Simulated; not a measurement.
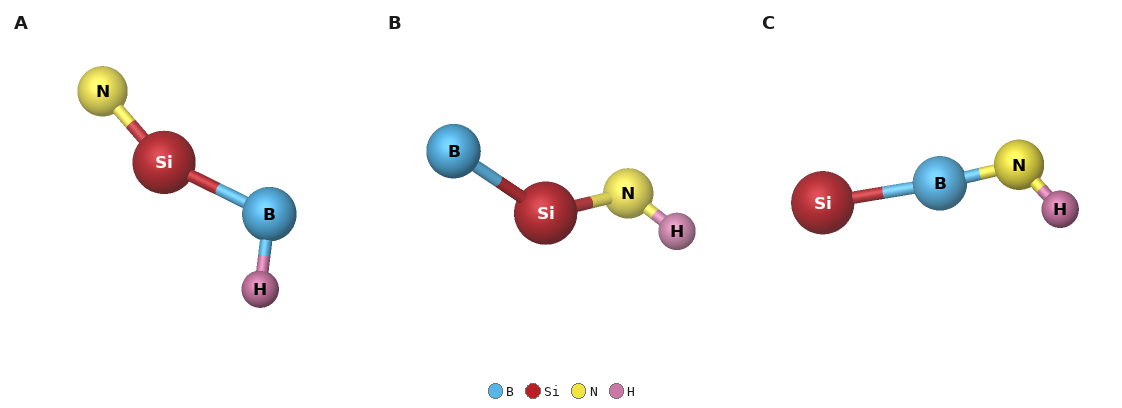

3 stationary structures of one formula. State: charge −1, singlet. Geometries: PBE0-D4/def2-TZVPD. Electronic energies: ωB97M-V/def2-TZVPPD, without zero-point energy. No frequency run is at hand to confirm each as a minimum.

Which structure is the most stable?

Answer. C is lowest; A lies 2.619 eV above it, B lies 2.939 eV above it (C1).

Cost: 3 timed runs behind this (wB97M-V/def2-TZVPPD; inputs of 4 atoms) needed 5.5 to 11 s of wall time each, on 2 threads of Arm Neoverse V2. The hosts were shared, so the times are rough. The program was a development build.
